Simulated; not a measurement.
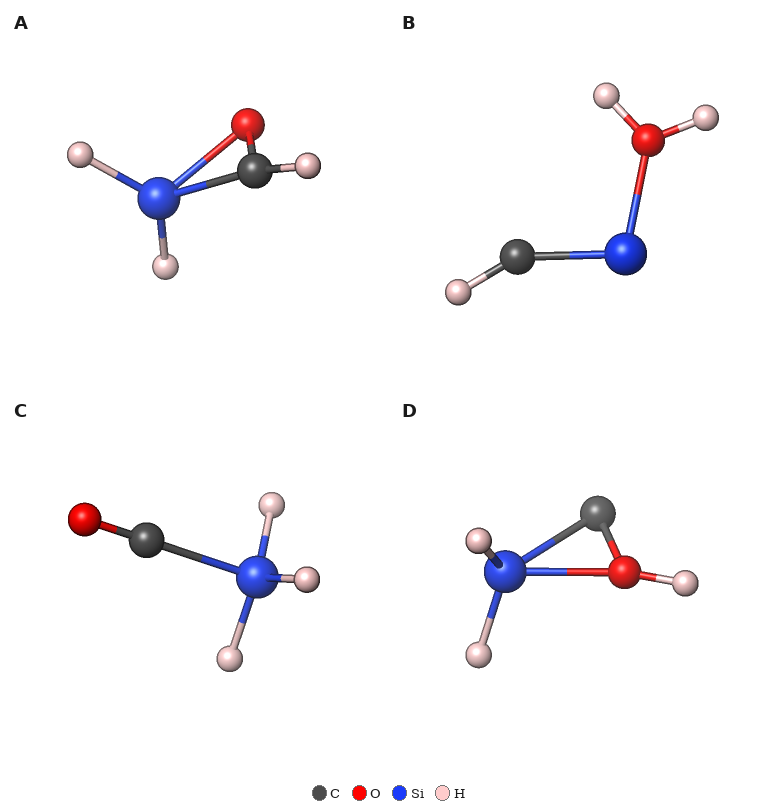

4 stationary structures of one formula. The species has charge +1 and is a spin singlet. Geometries: PBE0-D4/def2-TZVP. Electronic energies: r2SCAN-D4/def2-TZVPP, without zero-point energy. No frequency run is at hand to confirm each as a minimum.

> Which structure is the most stable?

C is lowest (C3v); A lies 19.6 kcal/mol above it (Cs), B lies 72.7 kcal/mol above it (Cs), D lies 85.7 kcal/mol above it (Cs).

Timing: 4 timed runs behind this (r2SCAN-D4/def2-TZVPP; inputs of 6 atoms) needed 1.9 to 8 s of wall time each, on 2 threads of AMD EPYC or Arm Neoverse V2. The hosts were shared, and the program was a development build.
